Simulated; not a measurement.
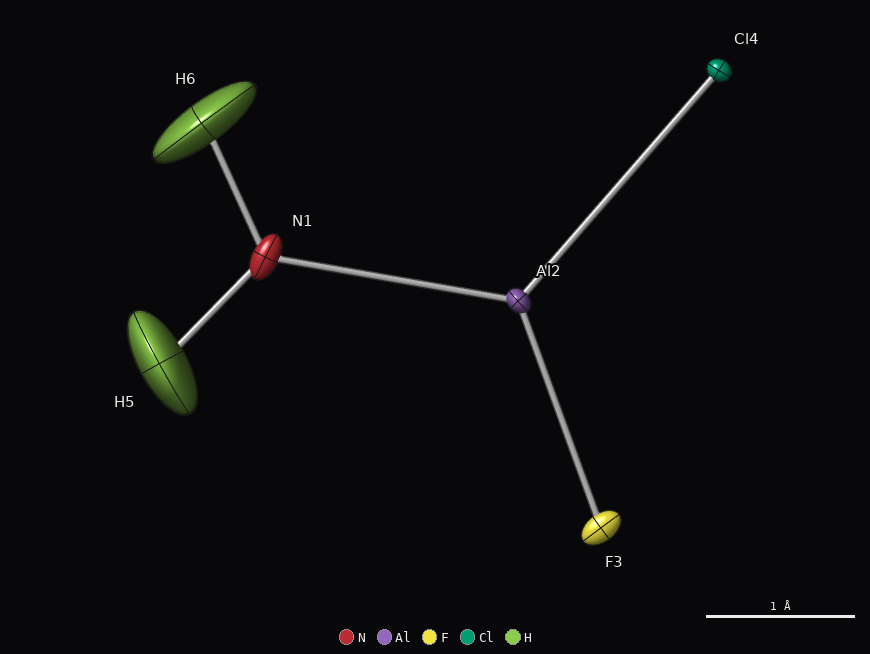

Displacement ellipsoids at the 50 % level, from the internal vibrations of the free molecule (harmonic, no overall translation or rotation; no half-axis is drawn under 0.075 Å). Vibrations computed with RKS PBE0-D4/def2-TZVP. Temperature: 600 K.

Give the displacement parameters, one line for each set of equivalent atoms.

```csv
atom,U_eq (Å²),rms amplitudes (Å)
N1,0.0063,"0.056, 0.060, 0.110"
Al2,0.0038,"0.044, 0.062, 0.076"
F3,0.0050,"0.040, 0.062, 0.099"
Cl4,0.0019,"0.018, 0.048, 0.057"
H5,0.0589,"0.106, 0.256, 0.316"
H6,0.0598,"0.091, 0.277, 0.307"
```

The PBE0-D4/def2-TZVP vibrational analysis behind this (6 atoms in its input) took 56 s (wall time) on 2 threads (processor not recorded). The program was a development build.
